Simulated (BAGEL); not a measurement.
# singlet C3H2Cl+ at 6 levels

Wanted: a comparison of 6 runs (HF/6-31G*, HF/aug-cc-pVDZ, B3LYP/6-31G*, B3LYP/aug-cc-pVDZ, PBE0/aug-cc-pVDZ, RI-MP2/aug-cc-pVDZ) of singlet C3H2Cl+. 

Program for the calculation: BAGEL 1.2.2.

2 further runs of the same task are left out: 2 set aside as unsound or not needed.

## 1. The structure to begin with

C3H2Cl+: 6 atoms, total charge +1, spin state singlet. SMILES of the parent species: `C#C[CH]Cl`. The coordinates come from a GFN2-xTB relaxation. That shape belongs to the parent species and isn't relaxed for this state.

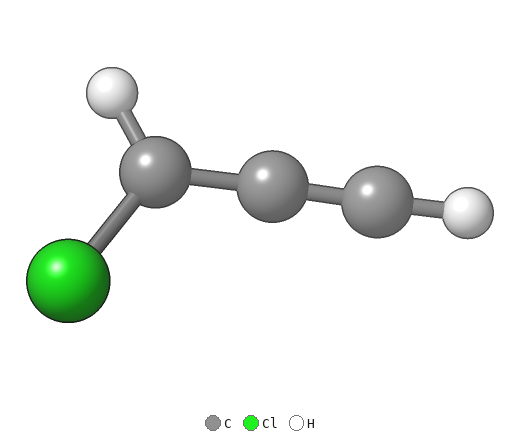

The structure, seen from a chosen angle (carbon grey, chlorine green, hydrogen white).

## 2. The energy at HF/6-31G(d) (density fitting with qzvpp-jkfit, spherical functions) (run 1)

Input file calc.json:

```json
{ "bagel" : [

{
  "title" : "molecule",
  "basis" : "6-31gs.json",
  "df_basis" : "qzvpp-jkfit",
  "angstrom" : true,
  "geometry" : [
    { "atom" : "C", "xyz" : [    0.064450,    1.332960,   -0.809670 ] },
    { "atom" : "C", "xyz" : [    0.074570,    0.327700,   -0.124800 ] },
    { "atom" : "C", "xyz" : [    0.061960,   -0.809900,    0.618470 ] },
    { "atom" : "Cl", "xyz" : [   -0.961050,   -2.116460,    0.213530 ] },
    { "atom" : "H", "xyz" : [    0.074990,    2.210830,   -1.382260 ] },
    { "atom" : "H", "xyz" : [    0.685080,   -0.945130,    1.484720 ] }
  ]
},
{ "title" : "hf", "charge" : 1 },
{ "title" : "print", "file" : "orbitals.molden", "orbitals" : true }

]}
```

The basis set 6-31G* is read from a file made from the Basis Set Exchange's data (not shown).

Command:

```bash
$ BAGEL_NUM_THREADS=1 BAGEL calc.json > calc.out
```

What it wrote:

```text
* using 1 threads per process

  ===============================================================
  ===============================================================

  *** Geometry ***

  { "atom" : "C", "xyz" : [      0.121793,      2.518929,     -1.530055 ] },
  { "atom" : "C", "xyz" : [      0.140917,      0.619263,     -0.235838 ] },
  { "atom" : "C", "xyz" : [      0.117087,     -1.530489,      1.168739 ] },
  { "atom" : "Cl", "xyz" : [     -1.816121,     -3.999530,      0.403513 ] },
  { "atom" : "H", "xyz" : [      0.141711,      4.177863,     -2.612093 ] },
  { "atom" : "H", "xyz" : [      1.294614,     -1.786037,      2.805714 ] },

  Number of auxiliary basis functions:      389

  Since a DF basis is specified, we compute 2- and 3-index integrals:
    o Being stored without compression. Storage requirement is 0.013 GB

  Number of basis functions:       64
  Number of electrons      :       37

    * METHOD: MOLECULE                             0.12

  *** RHF ***

  === Nuclear Repulsion ===
   119.7765672280

      * DIIS with orbital gradients will be used.

  === RHF iteration (6-31gs.json) ===
      0       -573.74667532          0.01728450           0.03
      1       -573.81533634          0.01023008           0.03
      2       -573.84059164          0.00312257           0.03
[... 15 lines of this table left out ...]
     18       -573.84451636          0.00000001           0.03
    * SCF iteration converged.

    * Permanent dipole moment:
           (   -0.736505,    -1.413316,     0.025111) a.u.

    * METHOD: HF                                   0.59

    * METHOD: PRINT                                0.01

  ===============================================================
```

It took 0.88 s on 1 thread of Arm Neoverse V2, shared host; peak memory 0.081 GiB.

## 3. The energy at HF/aug-cc-pVDZ (density fitting with qzvpp-jkfit) (run 2)

Input file hf.json:

```json
{ "bagel" : [

{
  "title" : "molecule",
  "basis" : "aug-cc-pvdz.json",
  "df_basis" : "qzvpp-jkfit",
  "angstrom" : true,
  "geometry" : [
    { "atom" : "C", "xyz" : [       0.064450,       1.332960,      -0.809670 ] },
    { "atom" : "C", "xyz" : [       0.074570,       0.327700,      -0.124800 ] },
    { "atom" : "C", "xyz" : [       0.061960,      -0.809900,       0.618470 ] },
    { "atom" : "Cl", "xyz" : [      -0.961050,      -2.116460,       0.213530 ] },
    { "atom" : "H", "xyz" : [       0.074990,       2.210830,      -1.382260 ] },
    { "atom" : "H", "xyz" : [       0.685080,      -0.945130,       1.484720 ] }
  ]
},

{ "title" : "hf", "charge" : 1 },

{ "title" : "print", "file" : "orbitals.molden", "orbitals" : true }

]}
```

The basis set aug-cc-pVDZ is read from a file made from the Basis Set Exchange's data (not shown).

Command:

```bash
$ BAGEL_NUM_THREADS=1 BAGEL hf.json > hf.out
```

What it wrote:

```text
* using 1 threads per process

  ===============================================================
  ===============================================================

  *** Geometry ***

  { "atom" : "C", "xyz" : [      0.121793,      2.518929,     -1.530055 ] },
  { "atom" : "C", "xyz" : [      0.140917,      0.619263,     -0.235838 ] },
  { "atom" : "C", "xyz" : [      0.117087,     -1.530489,      1.168739 ] },
  { "atom" : "Cl", "xyz" : [     -1.816121,     -3.999530,      0.403513 ] },
  { "atom" : "H", "xyz" : [      0.141711,      4.177863,     -2.612093 ] },
  { "atom" : "H", "xyz" : [      1.294614,     -1.786037,      2.805714 ] },

  Number of auxiliary basis functions:      389

  Since a DF basis is specified, we compute 2- and 3-index integrals:
    o Being stored without compression. Storage requirement is 0.040 GB

  Number of basis functions:      114
  Number of electrons      :       37

    * METHOD: MOLECULE                             0.16

  *** RHF ***

  === Nuclear Repulsion ===
   119.7765672280

      * DIIS with orbital gradients will be used.

  === RHF iteration (aug-cc-pvdz.json) ===
      0       -573.78690124          0.01027127           0.06
      1       -573.86627766          0.00478033           0.06
      2       -573.87778100          0.00215302           0.06
[... 14 lines of this table left out ...]
     17       -573.88120373          0.00000001           0.06
    * SCF iteration converged.

    * Permanent dipole moment:
           (   -0.702630,    -1.322911,     0.006907) a.u.

    * METHOD: HF                                   1.16

    * METHOD: PRINT                                0.02

  ===============================================================
```

Wall time 1.5 s (1 thread of Arm Neoverse V2, shared host); peak memory 0.12 GiB.

Runs 3 to 4 aren't shown in full; the table further down has their settings and results.

## 4. The energy at PBE0/aug-cc-pVDZ (density fitting with qzvpp-jkfit) (run 5)

Input file input.json:

```json
{ "bagel": [

{
  "title": "molecule",
  "basis": "aug-cc-pvdz.json",
  "df_basis": "qzvpp-jkfit",
  "angstrom": "true",
  "geometry": [
    { "atom": "C", "xyz": [    0.064450,    1.332960,   -0.809670 ] },
    { "atom": "C", "xyz": [    0.074570,    0.327700,   -0.124800 ] },
    { "atom": "C", "xyz": [    0.061960,   -0.809900,    0.618470 ] },
    { "atom": "Cl", "xyz": [   -0.961050,   -2.116460,    0.213530 ] },
    { "atom": "H", "xyz": [    0.074990,    2.210830,   -1.382260 ] },
    { "atom": "H", "xyz": [    0.685080,   -0.945130,    1.484720 ] }
  ]
},
{
  "title": "ks",
  "xc_func": "pbe0",
  "charge": 1
},
{
  "title": "print",
  "file": "orbitals.molden",
  "orbitals": "true"
}

]}
```

The basis set aug-cc-pVDZ is read from a file made from the Basis Set Exchange's data (not shown).

Command:

```bash
$ BAGEL_NUM_THREADS=1 BAGEL input.json > input.out
```

What it wrote:

```text
* using 1 threads per process

  ===============================================================
  ===============================================================

  *** Geometry ***

[... 19 lines left out ...]
    * Removing 9458 points whose weight is below 1.00e-10
[... 2 lines left out ...]
  === Nuclear Repulsion ===
   119.7765672280

       - DIIS with orbital gradients will be used.

  === KS iteration (pbe0 / aug-cc-pvdz.json) ===
      0       -535.82073491          0.10010162           0.30
      1       -523.08769989          0.16705625           0.30
      2       -533.77057036          0.13218919           0.30
[... 17 lines of this table left out ...]
     20       -575.01566698          0.00000001           0.30
    * SCF iteration converged.

    * Permanent dipole moment:
           (   -0.577113,    -1.165757,     0.058542) a.u.

    * METHOD: KS                                   6.66

    * METHOD: PRINT                                0.02

  ===============================================================
```

It took 7.2 s on 1 thread of Arm Neoverse V2, shared host; peak memory 0.43 GiB.

## 5. The energy at RI-MP2/aug-cc-pVDZ (density fitting with qzvpp-jkfit) (run 6)

Input file job.json:

```json
{ "bagel" : [

{
  "title" : "molecule",
  "basis" : "aug-cc-pvdz.json",
  "df_basis" : "qzvpp-jkfit",
  "angstrom" : "true",
  "geometry" : [
    { "atom" : "C", "xyz" : [       0.064450,       1.332960,      -0.809670 ] },
    { "atom" : "C", "xyz" : [       0.074570,       0.327700,      -0.124800 ] },
    { "atom" : "C", "xyz" : [       0.061960,      -0.809900,       0.618470 ] },
    { "atom" : "Cl", "xyz" : [      -0.961050,      -2.116460,       0.213530 ] },
    { "atom" : "H", "xyz" : [       0.074990,       2.210830,      -1.382260 ] },
    { "atom" : "H", "xyz" : [       0.685080,      -0.945130,       1.484720 ] }
  ]
},

{ "title" : "hf", "charge" : 1 },

{ "title" : "mp2", "charge" : 1, "ncore" : 8 }

]}
```

The basis set aug-cc-pVDZ is read from a file made from the Basis Set Exchange's data (not shown).

Command:

```bash
$ BAGEL_NUM_THREADS=1 BAGEL job.json > job.out
```

What it wrote:

```text
* using 1 threads per process

  ===============================================================
  ===============================================================

  *** Geometry ***

[... 30 lines left out ...]
    * SCF iteration converged.
[... 1 line left out ...]
    * Permanent dipole moment:
[... 2 lines left out ...]
    * METHOD: HF                                   1.18

  *** RHF ***

  === Nuclear Repulsion ===
   119.7765672280

      * DIIS with orbital gradients will be used.

  === RHF iteration (aug-cc-pvdz.json) ===
      0       -573.88120373          0.00000000           0.06
    * SCF iteration converged.

    * Permanent dipole moment:
           (   -0.702630,    -1.322911,     0.006907) a.u.

  === DF-MP2 calculation ===

    * freezing 8 orbitals
    * 3-index integral transformation done
    * assembly done

      MP2 correlation energy:   -0.5138831786      0.04

      MP2 total energy:       -574.3950869102

    * METHOD: MP2                                  0.17

  ===============================================================
```

Wall time 1.7 s (1 thread of Arm Neoverse V2, shared host); peak memory 0.12 GiB.

## 6. All runs side by side

| run | level | frozen core orbitals | energy (Eh) | HOMO energy (eV) | LUMO energy (eV) | HOMO–LUMO gap (eV) | wall time |
| --- | --- | --- | --- | --- | --- | --- | --- |
| 1 | HF/6-31G* (density fitting with qzvpp-jkfit, spherical functions) | – | -573.844516 | -17.89 | -6.66 | 11.23 | 0.88 s |
| 2 | HF/aug-cc-pVDZ (density fitting with qzvpp-jkfit) | – | -573.881204 | -17.92 | -6.71 | 11.20 | 1.5 s |
| 3 | B3LYP/6-31G* (density fitting with qzvpp-jkfit, spherical functions) | – | -575.289982 | -14.84 | -10.61 | 4.23 | 5.4 s |
| 4 | B3LYP/aug-cc-pVDZ (density fitting with qzvpp-jkfit) | – | -575.328249 | -14.93 | -10.69 | 4.23 | 7.2 s |
| 5 | PBE0/aug-cc-pVDZ (density fitting with qzvpp-jkfit) | – | -575.015667 | -15.19 | -10.54 | 4.64 | 7.2 s |
| 6 | RI-MP2/aug-cc-pVDZ (density fitting with qzvpp-jkfit) | 8 | -574.395087 | – | – | – | 1.7 s |

## 7. What came out

```
                                          quantity          value
                               run 6: total energy  -574.39509 Eh
run 6: correlation energy (8 core orbitals frozen)     -513.9 mEh
```

**Reading.** Over runs 1, 2, 3, 4, 5 the HOMO–LUMO gap runs from 4.23 eV (B3LYP/aug-cc-pVDZ) to 11.23 eV (HF/6-31G*). The two ends differ in method and basis. Totals of different functionals can't be ranked against each other. All runs together took 24 s, the longest 7.2 s.
